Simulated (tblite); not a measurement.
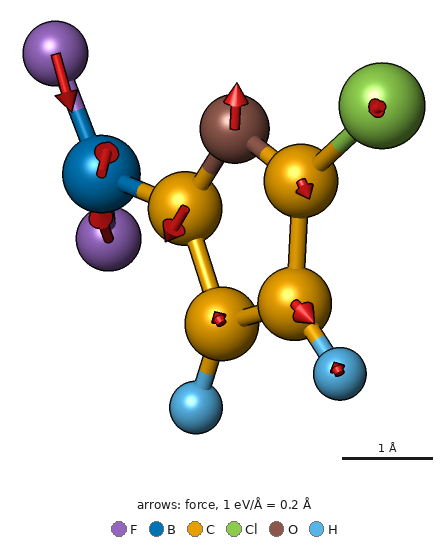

Starting geometry of C$_{4}$H$_{2}$BClF$_{2}$O with the computed forces as red arrows. A ball-and-stick model, seen from a free direction.

All numbers below come from tblite 0.8.0, GFN2-xTB geometry optimisation, gas phase. 

Q: Is this structure relaxed? If not, where do the atoms go?

A: It isn't relaxed: the largest force vector, on an F atom, is 3.83 eV/Å. The final displacements follow the starting forces only in part (cosine between the two patterns 0.40). After 48 geometry steps the energy has fallen by 98.6 kJ/mol. The largest move after the best rigid fit is that of an F atom, 0.60 Å. Largest moves by element: F 0.60 Å, Cl 0.21 Å, H 0.19 Å, B 0.14 Å, C 0.11 Å, O 0.07 Å. Among the contacts that change: B–F 1.479 → 1.321 Å, B–F 1.440 → 1.315 Å, C–O 1.310 → 1.366 Å, C–Cl 1.750 → 1.694 Å. Bond angles that change, for instance: Cl–C–O 125.1° → 117.9°, F–B–C 119.8° → 124.2°, C–C–O 107.4° → 111.7°. Among other motions, torsion angles change about B–C by about 25°. Cost: 0.25 s on 1 thread of Arm Neoverse V2 (shared host).
